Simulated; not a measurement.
# Sn3As2: one candidate of a structure search

The task: take a trial cell of Sn3As2 to zero force and stress.

Program: an electronic-structure code. Level of theory: DFT PBE, scalar-relativistic, plane waves, PAW. These are calculated values, not measurements.

## 1. The starting structure

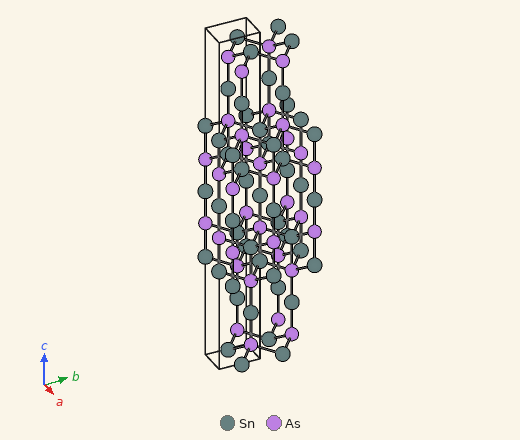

The starting structure, seen slightly off an axis (tin teal, arsenic purple). 2×2×1 cells are drawn. The cell drawn here is the conventional one.

Structure file:

```
CELL_PARAMETERS angstrom
2.09350 1.20868 8.32046
-2.09350 1.20868 8.32046
0.00000 -2.41737 8.32046
ATOMIC_POSITIONS crystal
Sn 0.70065 0.70065 0.70065
Sn 0.29935 0.29935 0.29935
Sn 0.50000 0.50000 0.50000
As 0.59767 0.59767 0.59767
As 0.40233 0.40233 0.40233
```

The cell is invented: close-packed anion layers stacked AB|B, with sites between them filled layer by layer (R-3m, No. 166). Its size is a rough estimate.

## 2. The guess as it stands, on a coarse mesh

Input file input.yaml:

```yaml
crystal:
  lattice:
    - [2.0935, 1.20868279, 8.32046448]
    - [-2.0935, 1.20868279, 8.32046448]
    - [0.0, -2.41736558, 8.32046448]
  atoms:
    - { symbol: Sn, position: [0.70064986, 0.70064986, 0.70064986] }
    - { symbol: Sn, position: [0.29935014, 0.29935014, 0.29935014] }
    - { symbol: Sn, position: [0.5, 0.5, 0.5] }
    - { symbol: As, position: [0.59767083, 0.59767083, 0.59767083] }
    - { symbol: As, position: [0.40232917, 0.40232917, 0.40232917] }
basis:
  ecutwfc: 420
kpoints:
  mp_grid: { grid: [6, 6, 6] }
hamiltonian:
  xc: pbe
scf:
  occupations: { method: gaussian, width: 0.1 }
  lower_state_search: "off"
output:
  forces: true
  stress: true
  eigenvalues: true
```

Started as:

```
$ dft run input.yaml --threads 1 --pin off --max-ram 2560MiB --backend cpu --events-out ev --progress --plain --runs-dir out
```

The program printed (excerpt; [...] marks lines left out):

```text
Warning: RAYON_NUM_THREADS=1 ignored (pool sized by the plan → 1); use --threads N
[...]
Pseudopotentials: kind: paw
Pseudopotential: Sn, paw, valence charge 14, recommended cutoff 420 eV (normal), Sn.paw
Pseudopotential: As, paw, valence charge 15, recommended cutoff 420 eV (normal), As.paw
Functional definition: PBE
[...]
Crystal: 5 atoms, lattice volume = 126.323 Å³
Basis set: ecut = 420 eV, 2451 PW (Γ), FFT grids on a1−a3, a2−a3, a3, exchange–correlation on 60×60×120 points (8 copies of the dense FFT grid, shifted against one another)
Bands: 44, of which v1, the nominal top of the filled ones, is band 36 counted from 1 (35 counted from 0)
Symmetry: 12 space group operations
[...]
SCF converged after 7 iterations
Free energy (F): -27779.994564 eV
[...]
E sigma→0 (E₀):  -27779.988013 eV
Entropy (-TS):   -0.013102 eV (-2.620 meV/atom)
Fermi energy:    10.957235 eV
[...]
--- Forces (eV/Å), atoms counted from 1 ---
  atom   1  Sn     0.00000000    -0.00000000     2.37219833
  atom   2  Sn    -0.00000000     0.00000000    -2.37219833
  atom   3  Sn    -0.00000000     0.00000000    -0.00000000
  atom   4  As    -0.00000000     0.00000000    -0.82598482
  atom   5  As     0.00000000    -0.00000000     0.82598482
[...]
--- Stress (GPa, compression-positive) ---
       18.978398       0.000000       0.000000
        0.000000      18.978398      -0.000000
        0.000000      -0.000000      41.104453
  P = ⅓ Tr σ = 26.3537 GPa (263.537 kbar)
--- Band table (eV; the first three rows and the last of 32) ---
[...]
```

Run time: 5 s. Hardware: 1 thread of Intel Xeon 6975P-C (Granite Rapids), shared host; peak memory 0.51 GiB.

The probe gives pressure 26.4 GPa, largest force 2.37 eV/Å, gap on this mesh none (metal). A guess like this is first relaxed loosely on the coarse mesh.

[end of part 1 of 3]
